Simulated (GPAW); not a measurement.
# 1T-MnBr2 monolayer in an electric field

How does 1T-MnBr2 monolayer screen a perpendicular field?

Main program and level: GPAW 26.7.0; GPAW, PAW setups; layer in a repeated cell with vacuum, relaxation of atoms and in-plane cell, in the first sound run; inputs show where later runs differ.

### 1. The structure

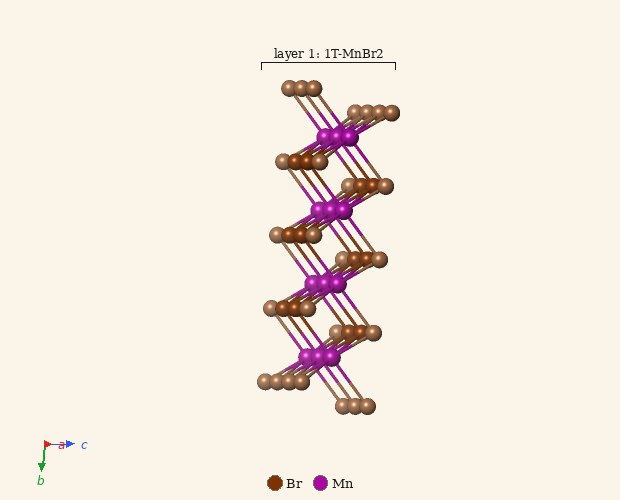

The cell as given, from the side, with the c axis across the page (bromine brown, manganese purple). 2×3×1 cells are drawn. Some periodic images of atoms are drawn too.

The cell holds 3 atoms: 2 Br and 1 Mn. Cell: a = 3.534 Å, b = 3.534 Å, c = 19.027 Å, α = 90.0°, β = 90.0°, γ = 120.0°. Vacuum lies along c.

### 2. Relaxation

The atoms are relaxed first, since the surface dipole, and with it the work function, follows the positions of the outer layers.

run.py reads:

```python
import json
import numpy as np
from ase import Atoms
from ase.filters import FrechetCellFilter
from ase.optimize import BFGS
from gpaw import GPAW, PW

slab = Atoms(
    ['Br', 'Mn', 'Br'],
    positions=[
        [1.76718, 1.02028, 8.00000],
        [0.00000, 0.00000, 9.51336],
        [-0.00000, 2.04056, 11.02672]],
    cell=[[3.53435, 0.0, 0.0], [-1.76718, 3.06084, 0.0], [0.0, 0.0, 19.0267]],
    pbc=[True, True, True],
    magmoms=[0.0, 4.0, 0.0])

slab.calc = GPAW(mode=PW(600), xc='PBE', kpts={'size': (9, 9, 1), 'gamma': True},
                 occupations={'name': 'fermi-dirac', 'width': 0.05}, nbands='160%',
                 convergence={'density': 1e-05}, maxiter=200,
                 symmetry={'tolerance': 1e-3}, txt='slab.txt')
result = {}
# The in-plane cell is free; stress needs a cell that repeats along all three vectors
path = []
opt = BFGS(FrechetCellFilter(slab, mask=[1, 1, 0, 0, 0, 1]), maxstep=0.2)
opt.attach(lambda: path.append((slab.get_potential_energy(), slab.positions.tolist(), slab.get_forces().tolist())))
result['relaxed'] = bool(opt.run(fmax=0.02, steps=45))
result['path'] = path
result['cell'] = slab.cell.tolist()
print('in-plane lattice', slab.cell.cellpar().round(4)[[0, 1, 5]])
energy = slab.get_potential_energy()
fermi = slab.calc.get_fermi_level()
v = slab.calc.get_electrostatic_potential().mean((0, 1)) - fermi
n = slab.calc.get_pseudo_density().mean((0, 1))
L = slab.cell[2, 2]
z = np.arange(len(v)) * L / len(v)
low, high = slab.positions[:, 2].min(), slab.positions[:, 2].max()
below, above = np.interp([low - 5.8, high + 5.8], z, v)
slopes = [np.interp(x, z, np.gradient(v, z)) for x in (low - 5.8, high + 5.8)]
eps = np.array([[slab.calc.get_eigenvalues(k, s) for k in range(len(slab.calc.get_ibz_k_points()))]
                for s in range(slab.calc.get_number_of_spins())]) - fermi
top, bottom = eps[eps < 0].max(), eps[eps > 0].min()
dipole = slab.get_dipole_moment()[2]
print(f'energy {energy:.4f} eV, Fermi level {fermi:.4f} eV, dipole {dipole:.5f} e A')
print(f'potential 5.8 A off the faces, from the Fermi level: lower {below:.4f} eV, upper {above:.4f} eV')
print(f'slope of the potential there: lower {slopes[0]:.5f}, upper {slopes[1]:.5f} eV/A')
print(f'nearest levels on the mesh: {top:.4f} and {bottom:.4f} eV')
print('magnetic moment', round(slab.get_magnetic_moment(), 3))
result.update(energy=energy, fermi=fermi, dipole=dipole, below=below, above=above, slopes=slopes, edges=[top, bottom],
              z=z.tolist(), v=v.tolist(), n=n.tolist(), positions=slab.positions.tolist(),
              forces=slab.get_forces(apply_constraint=False).tolist(), moments=slab.get_magnetic_moments().tolist())
json.dump(result, open('result.json', 'w'))
```

The run is started by

```console
$ OMP_NUM_THREADS=1 OPENBLAS_NUM_THREADS=1 python run.py
```

Log:

```text
Step          Energy          fmax
BFGS:    0      -14.710015        2.000403
BFGS:    1      -14.854159        1.665059
BFGS:    2      -15.170536        0.483329
BFGS:    3      -15.190302        0.283370
BFGS:    4      -15.197033        0.341686
BFGS:    5      -15.207080        0.366631
BFGS:    6      -15.223031        0.320592
BFGS:    7      -15.237352        0.180178
BFGS:    8      -15.242920        0.059075
BFGS:    9      -15.243498        0.010797
in-plane lattice [  3.8946   3.8946 120.    ]
energy -15.2435 eV, Fermi level -2.3882 eV, dipole 0.00015 e A
potential 5.8 A off the faces, from the Fermi level: lower 5.1908 eV, upper 5.1901 eV
slope of the potential there: lower 0.00016, upper 0.00013 eV/A
nearest levels on the mesh: -0.7947 and 0.8131 eV
magnetic moment 5.0
```

Wall time 7.8 min (1 thread of Intel Xeon 6975P-C (Granite Rapids), shared host); peak memory 0.54 GiB.

This step gave:

* dipole along the normal: 1.47e-4 e·Å
* levels nearest the Fermi level on the mesh: -0.7947, 0.8131 eV from the Fermi level
* site moments: 0.09261, 4.333, 0.09261 μB
* sum of the site moments: 4.519 μB

Electrostatic potential energy of an electron (without an applied field's), less the Fermi level, planar mean against z:

| z (Å) | electrostatic potential energy of an electron (without an applied field's), less the Fermi level, planar mean (eV) |
| --- | --- |
| 0 | 5.19 |
| 1 | 5.19 |
| 2 | 5.19 |
| 3 | 5.19 |
| 4 | 5.19 |
| 5 | 5.19 |
| 6 | 5.12 |
| 7 | 3.40 |
| 8 | -11.6 |
| 9 | -3.89 |
| 10 | -4.13 |
| 11 | -11.6 |
| 12 | 3.25 |
| 13 | 5.11 |
| 14 | 5.19 |
| 15 | 5.19 |
| 16 | 5.19 |
| 17 | 5.19 |
| 18 | 5.19 |

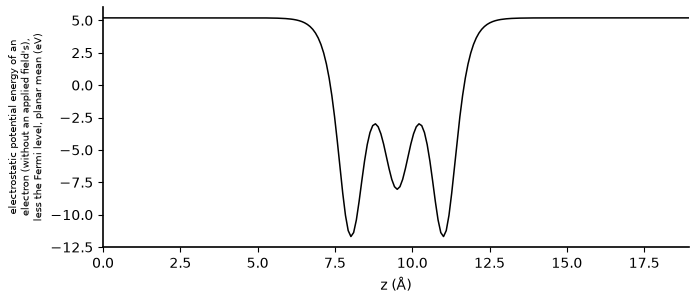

Electrostatic potential energy of an electron (without an applied field's), less the Fermi level, planar mean against z.

Table of pseudo valence density, planar mean by z:

| z (Å) | pseudo valence density, planar mean (e/Å³) |
| --- | --- |
| 4 | 8.0e-6 |
| 6 | 0.00411 |
| 8 | 0.302 |
| 10 | 0.502 |
| 12 | 0.105 |
| 14 | 2.0e-4 |
| 16 | 0 |

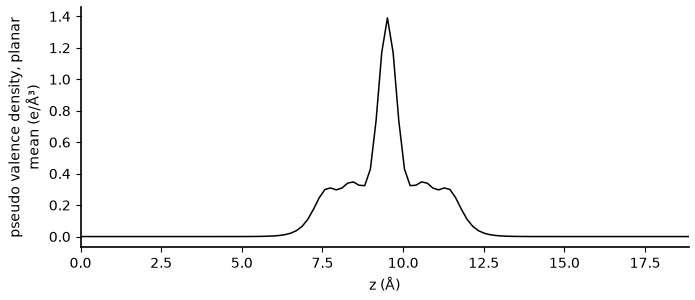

Pseudo valence density, planar mean, plotted against z.

Site moment by atom:

| atom | site moment (μB) |
| --- | --- |
| Br1 | 0.09 |
| Mn2 | 4.33 |
| Br3 | 0.09 |

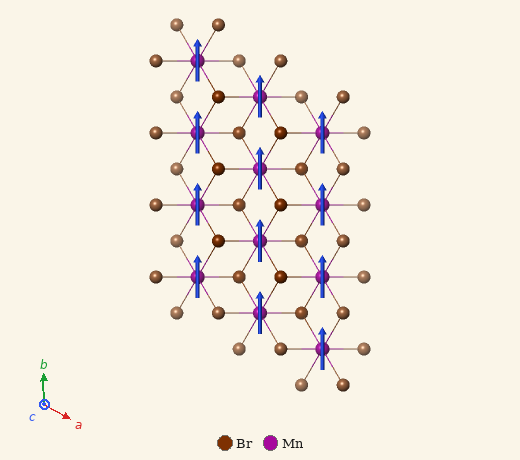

Site moment as arrows, the longest 4.33 μB. Up and down stand for the sign. Arrows give size and sign along the axis of quantisation, drawn up and down the page. 2×3×1 cells are drawn. Some periodic images of atoms are drawn too.

The relaxation lowered the energy of the cell by 0.534 eV (energies extrapolated to zero smearing; the optimiser's log prints free energies). The largest force left on a free atom is 5.8e-4 eV/Å.

### 3. Plane waves, PBE

With the geometry fixed, the planar mean of the potential gives the vacuum level on each side.

This step: GPAW, PAW setups; slab in vacuum (GPAW 26.7.0).

Edit run.py of step 2 so:

```diff
@@ -3,4 +3,2 @@
 from ase import Atoms
-from ase.filters import FrechetCellFilter
-from ase.optimize import BFGS
 from gpaw import GPAW, PW
@@ -10,22 +8,15 @@
     positions=[
-        [1.76718, 1.02028, 8.00000],
-        [0.00000, 0.00000, 9.51336],
-        [-0.00000, 2.04056, 11.02672]],
-    cell=[[3.53435, 0.0, 0.0], [-1.76718, 3.06084, 0.0], [0.0, 0.0, 19.0267]],
-    pbc=[True, True, True],
+        [1.94731, 1.12428, 8.00000],
+        [-0.00000, -0.00000, 9.50815],
+        [0.00000, 2.24856, 11.01630]],
+    cell=[[3.89462, 0.0, 0.0], [-1.94731, 3.37284, 0.0], [0.0, 0.0, 19.0163]],
+    pbc=[True, True, False],
     magmoms=[0.0, 4.0, 0.0])
 
-slab.calc = GPAW(mode=PW(600), xc='PBE', kpts={'size': (9, 9, 1), 'gamma': True},
+slab.calc = GPAW(mode=PW(400), xc='PBE', kpts={'size': (9, 9, 1), 'gamma': True},
                  occupations={'name': 'fermi-dirac', 'width': 0.05}, nbands='160%',
                  convergence={'density': 1e-05}, maxiter=200,
+                 poissonsolver={'dipolelayer': 'xy'},
                  symmetry={'tolerance': 1e-3}, txt='slab.txt')
 result = {}
-# The in-plane cell is free; stress needs a cell that repeats along all three vectors
-path = []
-opt = BFGS(FrechetCellFilter(slab, mask=[1, 1, 0, 0, 0, 1]), maxstep=0.2)
-opt.attach(lambda: path.append((slab.get_potential_energy(), slab.positions.tolist(), slab.get_forces().tolist())))
-result['relaxed'] = bool(opt.run(fmax=0.02, steps=45))
-result['path'] = path
-result['cell'] = slab.cell.tolist()
-print('in-plane lattice', slab.cell.cellpar().round(4)[[0, 1, 5]])
 energy = slab.get_potential_energy()
```

Log:

```text
energy -15.2234 eV, Fermi level -2.3862 eV, dipole -0.00003 e A
potential 5.8 A off the faces, from the Fermi level: lower 5.1902 eV, upper 5.1902 eV
slope of the potential there: lower 0.00001, upper -0.00001 eV/A
nearest levels on the mesh: -0.7937 and 0.8122 eV
magnetic moment 5.0
```

Run time: 34 s. Hardware: 1 thread; peak memory 0.26 GiB.

This step gave:

```yaml
dipole_along_the_normal: -2.90e-5 e·Å
levels_nearest_the_fermi_level_on_the_mesh: -0.7937, 0.8122 eV from the Fermi level
upper_work_function: 5.190 eV
lower_work_function: 5.190 eV
site_moments: 0.09250, 4.332, 0.09250 μB
upper_ionisation_energy: 5.984 eV
sum_of_the_site_moments: 4.517 μB
```

Table of electrostatic potential energy of an electron (without an applied field's), less the Fermi level, planar mean by z:

```csv
z (Å),"electrostatic potential energy of an electron (without an applied field's), less the Fermi level, planar mean (eV)"
0,5.19
1,5.19
2,5.19
3,5.19
4,5.19
5,5.19
6,5.11
7,3.37
8,-11.6
9,-3.94
10,-4.09
11,-11.6
12,3.27
13,5.11
14,5.19
15,5.19
16,5.19
17,5.19
18,5.19
```

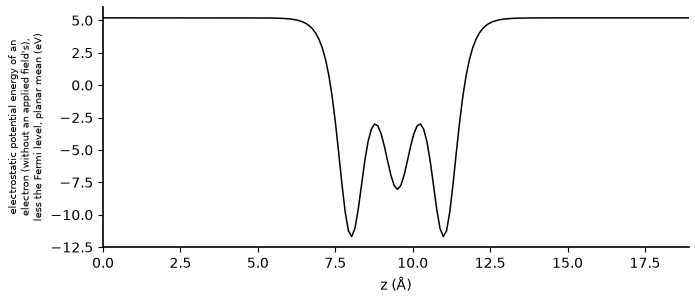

Electrostatic potential energy of an electron (without an applied field's), less the Fermi level, planar mean, plotted against z.

Table of pseudo valence density, planar mean by z:

```csv
z (Å),"pseudo valence density, planar mean (e/Å³)"
4,7.7e-6
5,1.9e-4
6,0.00438
7,0.0993
8,0.300
9,0.490
10,0.509
11,0.300
12,0.105
13,0.00462
14,1.9e-4
15,7.9e-6
```

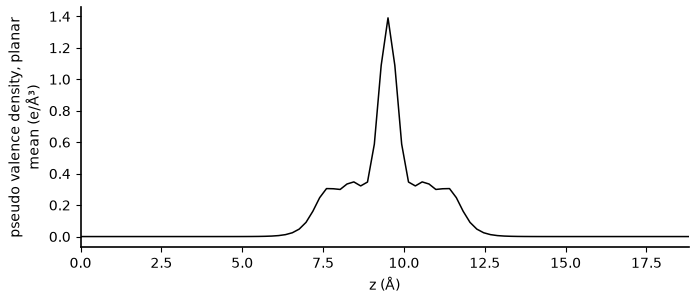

Pseudo valence density, planar mean against z.

The layer is gapped, so the Fermi level lies somewhere inside the gap, set by smearing and numerics, and these work functions are no property of the material; the band edges below the vacuum level are. The potential is flat to 7.8e-6 eV/Å where it is read, so the vacuum is wide enough.

### 4. In a field

A uniform field along the normal polarises the slab; the atoms stay fixed, so this is the electronic response alone.

Edit run.py of step 3 so:

```diff
@@ -4,2 +4,3 @@
 from gpaw import GPAW, PW
+from gpaw.external import ConstantElectricField
 
@@ -19,2 +20,3 @@
                  poissonsolver={'dipolelayer': 'xy'},
+                 external=ConstantElectricField(-0.2, [0, 0, 1]),
                  symmetry={'tolerance': 1e-3}, txt='slab.txt')
```

Log:

```text
energy -15.2300 eV, Fermi level -2.3871 eV, dipole -0.06604 e A
potential 5.8 A off the faces, from the Fermi level: lower 4.7368 eV, upper 5.6468 eV
slope of the potential there: lower 0.00002, upper 0.00001 eV/A
nearest levels on the mesh: -0.7935 and 0.8117 eV
magnetic moment 5.0
```

Elapsed: 2 min, on 1 thread; peak memory 0.4 GiB.

Numbers from this step:

```
dipole along the normal                                         : -0.06604 e·Å
levels nearest the Fermi level on the mesh                      : -0.7935, 0.8117 eV from the Fermi level
site moments                                                    : 0.09410, 4.332, 0.09089 μB
potential below the slab, the applied field's own ramp left out : 4.737 eV from the Fermi level
potential above the slab, the applied field's own ramp left out : 5.647 eV from the Fermi level
```

Electrostatic potential energy of an electron (without an applied field's), less the Fermi level, planar mean against z:

```
z (Å)  electrostatic potential energy of an electron (without an applied field's), less the Fermi level, planar mean (eV)
    0                                                                                                                5.19
    1                                                                                                                4.74
    2                                                                                                                4.74
    3                                                                                                                4.74
    4                                                                                                                4.74
    5                                                                                                                4.73
    6                                                                                                                4.67
    7                                                                                                                2.97
    8                                                                                                               -11.8
    9                                                                                                               -4.02
   10                                                                                                               -4.02
   11                                                                                                               -11.4
   12                                                                                                                3.67
   13                                                                                                                5.56
   14                                                                                                                5.64
   15                                                                                                                5.65
   16                                                                                                                5.65
   17                                                                                                                5.65
   18                                                                                                                5.65
```

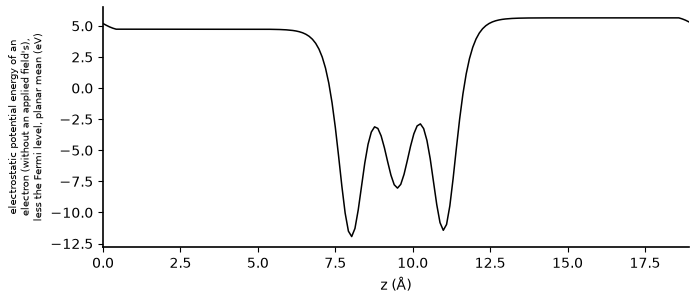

Electrostatic potential energy of an electron (without an applied field's), less the Fermi level, planar mean, plotted against z.

Force by atom:

| atom | x (eV/Å) | y (eV/Å) | z (eV/Å) | size |
| --- | --- | --- | --- | --- |
| Br1 | 0.0000 | -0.0002 | 0.0373 | 0.0373 |
| Mn2 | 0.0000 | 0.0000 | -0.0788 | 0.0788 |
| Br3 | 0.0000 | 0.0002 | 0.0415 | 0.0415 |

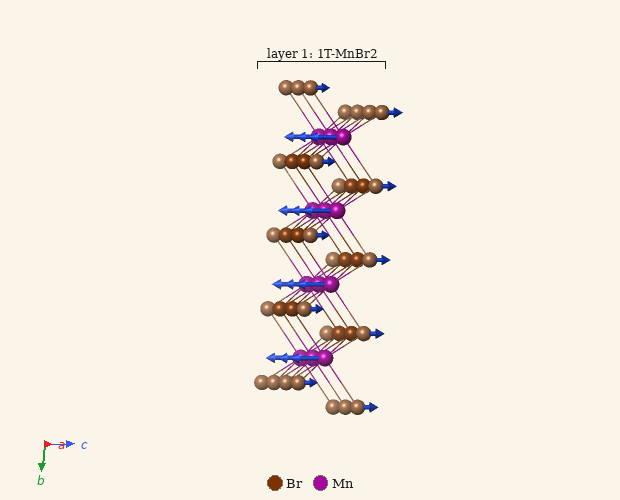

Force as arrows, the longest 0.0788 eV/Å. 2×3×1 cells are drawn. Some periodic images of atoms are drawn too.

The dipole is now -0.0660 e Å, against -2.9e-5 in the run without a field.

### 5. In a field

Edit run.py of step 4 so:

```diff
@@ -20,3 +20,3 @@
                  poissonsolver={'dipolelayer': 'xy'},
-                 external=ConstantElectricField(-0.2, [0, 0, 1]),
+                 external=ConstantElectricField(-0.1, [0, 0, 1]),
                  symmetry={'tolerance': 1e-3}, txt='slab.txt')
```

Log:

```text
energy -15.2251 eV, Fermi level -2.3863 eV, dipole -0.03302 e A
potential 5.8 A off the faces, from the Fermi level: lower 4.9630 eV, upper 5.4179 eV
slope of the potential there: lower 0.00001, upper -0.00000 eV/A
nearest levels on the mesh: -0.7938 and 0.8119 eV
magnetic moment 5.0
```

Wall time 2 min (1 thread); peak memory 0.4 GiB.

This step gave:

- dipole along the normal: -0.03302 e·Å
- levels nearest the Fermi level on the mesh: -0.7938, 0.8119 eV from the Fermi level
- site moments: 0.09330, 4.332, 0.09169 μB
- potential below the slab, the applied field's own ramp left out: 4.963 eV from the Fermi level
- potential above the slab, the applied field's own ramp left out: 5.418 eV from the Fermi level

The electrostatic potential energy of an electron (without an applied field's), less the Fermi level, planar mean by z:

| z (Å) | electrostatic potential energy of an electron (without an applied field's), less the Fermi level, planar mean (eV) |
| --- | --- |
| 0 | 5.19 |
| 1 | 4.96 |
| 2 | 4.96 |
| 3 | 4.96 |
| 4 | 4.96 |
| 5 | 4.96 |
| 6 | 4.89 |
| 7 | 3.17 |
| 8 | -11.7 |
| 9 | -3.98 |
| 10 | -4.06 |
| 11 | -11.5 |
| 12 | 3.47 |
| 13 | 5.33 |
| 14 | 5.41 |
| 15 | 5.42 |
| 16 | 5.42 |
| 17 | 5.42 |
| 18 | 5.42 |

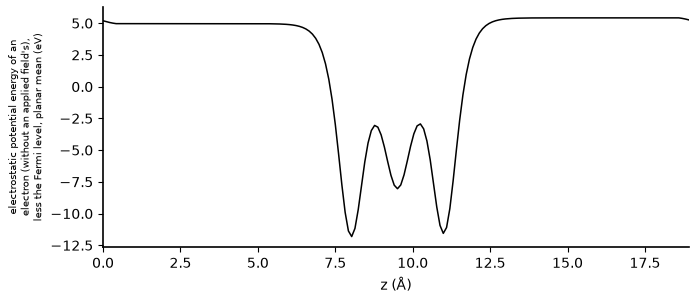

Electrostatic potential energy of an electron (without an applied field's), less the Fermi level, planar mean, plotted against z.

The dipole is now -0.0330 e Å, against -2.9e-5 in the run without a field.

### 6. Field on

Edit run.py of step 5 so:

```diff
@@ -20,3 +20,3 @@
                  poissonsolver={'dipolelayer': 'xy'},
-                 external=ConstantElectricField(-0.1, [0, 0, 1]),
+                 external=ConstantElectricField(-0.05, [0, 0, 1]),
                  symmetry={'tolerance': 1e-3}, txt='slab.txt')
```

Log:

```text
energy -15.2238 eV, Fermi level -2.3862 eV, dipole -0.01651 e A
potential 5.8 A off the faces, from the Fermi level: lower 5.0764 eV, upper 5.3039 eV
slope of the potential there: lower 0.00001, upper -0.00000 eV/A
nearest levels on the mesh: -0.7938 and 0.8120 eV
magnetic moment 5.0
```

Elapsed: 2.1 min, on 1 thread; peak memory 0.4 GiB.

Table of electrostatic potential energy of an electron (without an applied field's), less the Fermi level, planar mean by z:

```
z (Å)  electrostatic potential energy of an electron (without an applied field's), less the Fermi level, planar mean (eV)
    0                                                                                                                5.19
    2                                                                                                                5.08
    4                                                                                                                5.08
    6                                                                                                                5.00
    8                                                                                                               -11.6
   10                                                                                                               -4.08
   12                                                                                                                3.37
   14                                                                                                                5.30
   16                                                                                                                5.30
   18                                                                                                                5.30
```

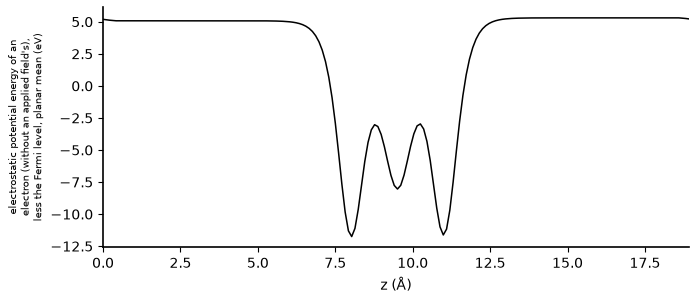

Electrostatic potential energy of an electron (without an applied field's), less the Fermi level, planar mean, plotted against z.

### 7. Field on

Edit run.py of step 6 so:

```diff
@@ -20,3 +20,3 @@
                  poissonsolver={'dipolelayer': 'xy'},
-                 external=ConstantElectricField(-0.05, [0, 0, 1]),
+                 external=ConstantElectricField(0.05, [0, 0, 1]),
                  symmetry={'tolerance': 1e-3}, txt='slab.txt')
```

Log:

```text
energy -15.2238 eV, Fermi level -2.3862 eV, dipole 0.01651 e A
potential 5.8 A off the faces, from the Fermi level: lower 5.3040 eV, upper 5.0765 eV
slope of the potential there: lower 0.00000, upper -0.00001 eV/A
nearest levels on the mesh: -0.7938 and 0.8121 eV
magnetic moment 5.0
```

It took 2 min on 1 thread; peak memory 0.4 GiB.

Table of electrostatic potential energy of an electron (without an applied field's), less the Fermi level, planar mean by z:

```csv
z (Å),"electrostatic potential energy of an electron (without an applied field's), less the Fermi level, planar mean (eV)"
0,5.19
1,5.30
2,5.30
3,5.30
4,5.30
5,5.30
6,5.23
7,3.47
8,-11.5
9,-3.92
10,-4.11
11,-11.7
12,3.17
13,5.00
14,5.07
15,5.08
16,5.08
17,5.08
18,5.08
```

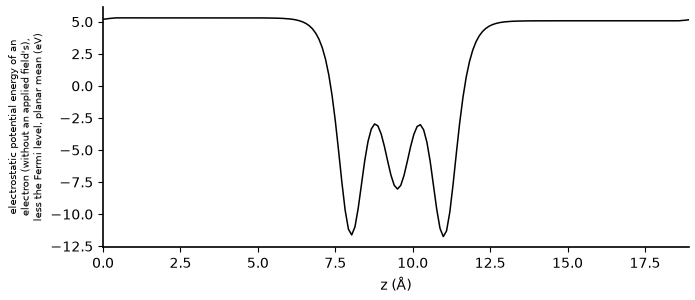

Electrostatic potential energy of an electron (without an applied field's), less the Fermi level, planar mean, plotted against z.

### 8. In a field

Edit run.py of step 7 so:

```diff
@@ -20,3 +20,3 @@
                  poissonsolver={'dipolelayer': 'xy'},
-                 external=ConstantElectricField(0.05, [0, 0, 1]),
+                 external=ConstantElectricField(0.1, [0, 0, 1]),
                  symmetry={'tolerance': 1e-3}, txt='slab.txt')
```

Log:

```text
energy -15.2251 eV, Fermi level -2.3863 eV, dipole 0.03302 e A
potential 5.8 A off the faces, from the Fermi level: lower 5.4179 eV, upper 4.9630 eV
slope of the potential there: lower 0.00000, upper -0.00001 eV/A
nearest levels on the mesh: -0.7938 and 0.8119 eV
magnetic moment 5.0
```

The job ended after 2 min (1 thread; peak memory 0.4 GiB).

The dipole is now 0.0330 e Å, against -2.9e-5 in the run without a field.

(Part 1 of 2 ends here.)

[Logs are printed without paths, hosts, clocks, repeated set-up lines and the standing remarks that a program may print on its own settings, such as how far it seeks lower states.]

[Hosts, paths, dates, database ids (printed as entryN), source tags and the programs' standing remarks are cut or masked in the printed files.]
